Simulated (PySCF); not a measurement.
# Run report: C₂H₉FSi₂, NMR shielding calculation

System: C₂H₉FSi₂.
Method: GIAO OPBE/def2-SVP NMR shielding, non-relativistic, gas phase (PySCF 2.14.0).

The geometry comes from this level: GFN2-xTB. Figures and captions count atoms from 1; the log counts them from 0 in places.

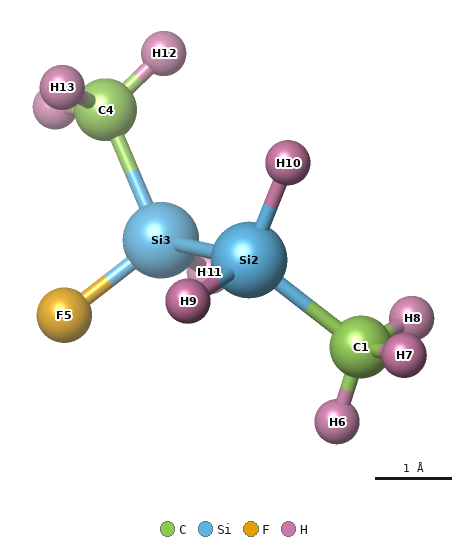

*The structure as given in the input (ball-and-stick view, seen at a tilt; atoms are numbered from 1 in the order of the input).*

Bond lengths as drawn: C–H 1.09 Å, C–Si 1.90 Å, F–Si 1.63 Å, H–Si 1.47 Å and Si–Si 2.31 Å.

**Input**
```
{"job": {"kind": "nmr", "xc": "OPBE", "basis": "def2-SVP", "pop": false}, "charge": 0, "multiplicity": 1}
C     -2.490731     0.041788    -0.418055
Si    -0.956910    -0.513446     0.556745
Si     0.897644     0.713907    -0.074154
C      2.512412    -0.281907    -0.060275
F      1.125853     1.891610     1.022953
H     -2.725794     1.084890    -0.224169
H     -3.363561    -0.545817    -0.148995
H     -2.341320    -0.066480    -1.489041
H     -1.273778    -0.408300     1.989968
H     -0.754894    -1.948943     0.293062
H      0.823234     1.498762    -1.309868
H      2.524422    -1.036531    -0.840632
H      2.647608    -0.791940     0.890182
H      3.375137     0.361933    -0.209886
```

The first line tells a small driver script what to run in PySCF; the rest is the geometry in Å.

Launch command:
```bash
OMP_NUM_THREADS=1 python <driver script> task.json out
```

**Output**
```
coarse grid: 12088 points
cycle   1  E = -759.7991792877  dE =  1.716e-02  |g| = 7.578e-01  |ddm| = 3.491e+00
cycle   2  E = -759.5014069480  dE =  2.978e-01  |g| = 1.443e+00  |ddm| = 2.297e+00
cycle   3  E = -759.9180598922  dE = -4.167e-01  |g| = 1.787e-01  |ddm| = 1.675e+00
cycle   4  E = -759.9250005740  dE = -6.941e-03  |g| = 5.596e-02  |ddm| = 2.292e-01
cycle   5  E = -759.9257399340  dE = -7.394e-04  |g| = 8.727e-03  |ddm| = 5.845e-02
cycle   6  E = -759.9257675156  dE = -2.758e-05  |g| = 2.554e-03  |ddm| = 1.597e-02
cycle   7  E = -759.9257694363  dE = -1.921e-06  |g| = 5.767e-04  |ddm| = 3.848e-03
final grid: 106224 points
cycle   8  E = -760.0362462177  dE = -1.395e-05  |g| = 1.806e-02  |ddm| = 4.164e-02
cycle   9  E = -760.0361247423  dE =  1.215e-04  |g| = 3.134e-02  |ddm| = 4.504e-02
cycle  10  E = -760.0363073133  dE = -1.826e-04  |g| = 2.028e-03  |ddm| = 2.972e-02
cycle  11  E = -760.0363083206  dE = -1.007e-06  |g| = 2.879e-04  |ddm| = 2.236e-03
cycle  12  E = -760.0363083423  dE = -2.172e-08  |g| = 7.441e-05  |ddm| = 3.915e-04
cycle  13  E = -760.0363083444  dE = -2.038e-09  |g| = 1.267e-05  |ddm| = 1.191e-04
cycle  14  E = -760.0363083444  dE = -5.912e-11  |g| = 2.979e-06  |ddm| = 2.106e-05
```

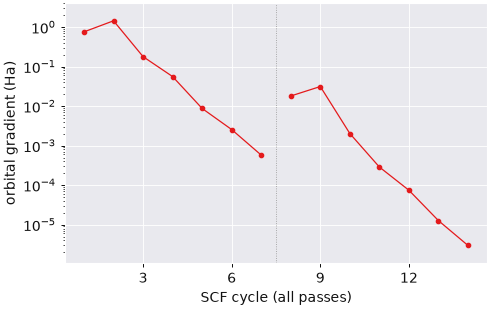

*Convergence of the self-consistent field: orbital gradient against the SCF cycle. The dotted line marks the change from a coarse to the final integration grid.*

The first 7 cycles use a coarse grid, the final grid takes over at cycle 8, and the field converges after 14 cycles in all.

```
converged SCF energy = -760.0363083444

GIAO shielding tensors (ppm)
atom      isotropic    diamagn.    paramagn.     s11        s22        s33       span
  0 C      203.416     248.053     -44.636    199.397    205.039    205.813      6.416
  1 Si     473.049     883.245    -410.196    449.606    456.522    513.019     63.413
  2 Si     365.713     880.505    -514.792    301.363    360.672    435.105    133.741
  3 C      192.008     250.134     -58.127    177.247    198.575    200.200     22.953
  4 F      395.997     465.906     -69.909    344.516    408.674    434.802     90.286
  5 H       31.585      30.346       1.239     27.084     29.130     38.539     11.455
  6 H       31.495      28.681       2.815     26.680     28.376     39.431     12.751
  7 H       31.776      30.933       0.843     27.304     29.341     38.683     11.379
  8 H       27.607      30.684      -3.078     24.413     26.102     32.305      7.892
  9 H       27.936      31.348      -3.412     24.419     26.986     32.404      7.985
 10 H       25.794      30.793      -4.999     23.677     24.214     29.490      5.813
 11 H       31.889      30.955       0.933     28.001     29.352     38.314     10.313
 12 H       31.163      30.769       0.393     27.464     29.403     36.621      9.157
 13 H       31.045      28.577       2.468     27.159     28.077     37.900     10.741
```

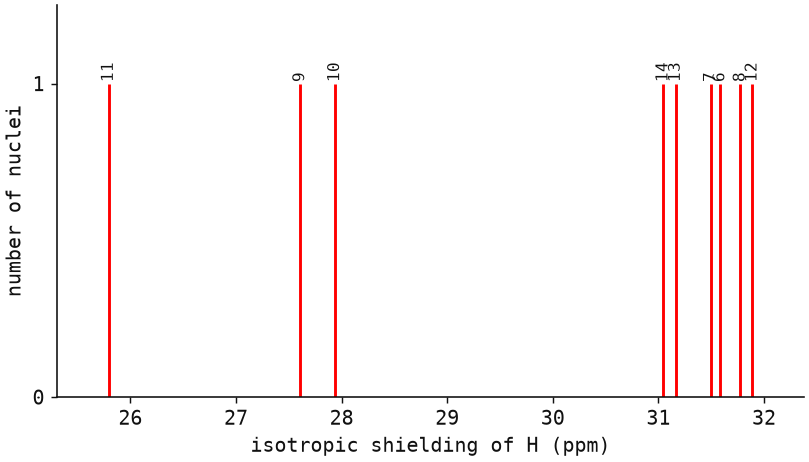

*Isotropic shieldings of the hydrogen nuclei in this fixed geometry, labelled by atom number; shielding grows to the right, so chemical shift grows to the left.*

The least shielded is H11 (25.8 ppm), the most shielded H12 (31.9 ppm).

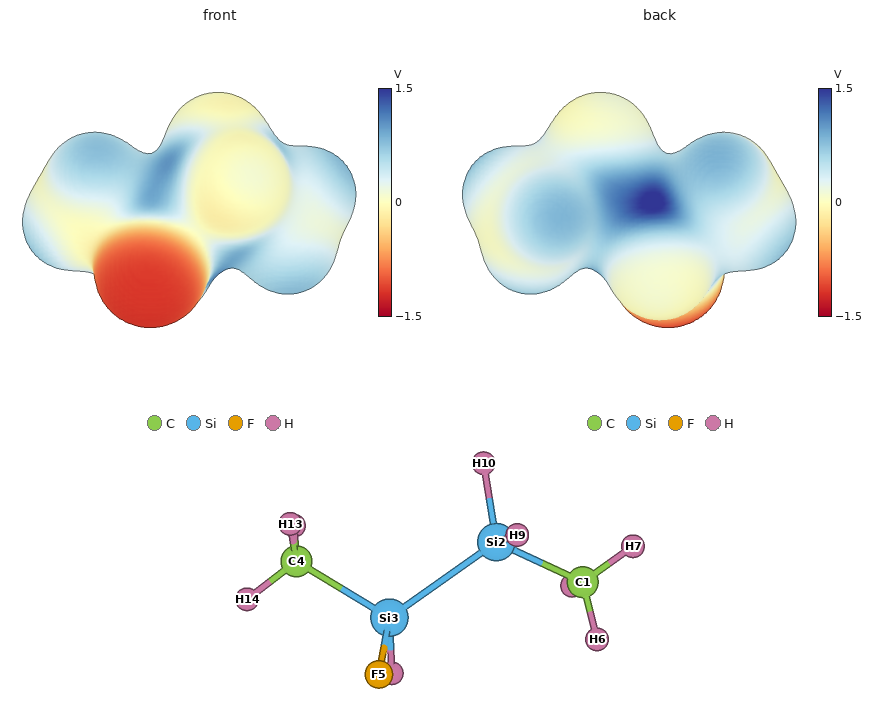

*The molecular electrostatic potential painted on the density surface at 0.002 e/bohr³, seen at a tilt and from behind; red is negative and blue positive. The bare structure is drawn below in the same view.*

A positive charge is drawn to the negative regions and a negative charge to the positive ones. Its dipole moment is 1.66 D.

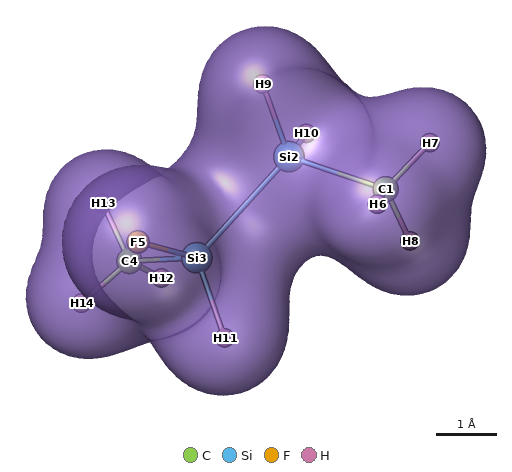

*Isosurface of the electron density at 0.05 e/Å³ (purple), seen at an oblique angle.*

At this value the surface is in one piece. On the grid the lowest density along these lines, outside the cores, is 0.84 e/Å³ (Si–F, 1.63 Å), 0.77 e/Å³ (C–Si, 1.90 Å), 0.66 e/Å³ (Si–Si, 2.31 Å) and 1.8 e/Å³ (C–H, 1.09 Å).

**Results in brief**

| quantity | value |
| --- | --- |
| outcome | converged |
| total energy | −760.036308 hartree |
| HOMO | −6.80 eV |
| LUMO | −0.99 eV |
| dipole moment | 1.66 D |
| isotropic shielding, C | 192.0 to 203.4 ppm |
| isotropic shielding, Si | 365.7 to 473.0 ppm |
| isotropic shielding, F | 396.0 ppm |
| isotropic shielding, H | 25.8 to 31.9 ppm |
| hardware | 1 CPU thread, shared host |
| wall time | 18 s |
| peak memory | 0.52 GiB |

Settings chosen away from the usual ones: OPBE/def2-SVP.

Hardware: one thread of Intel Xeon Platinum 8488C. The machine was shared with other jobs.
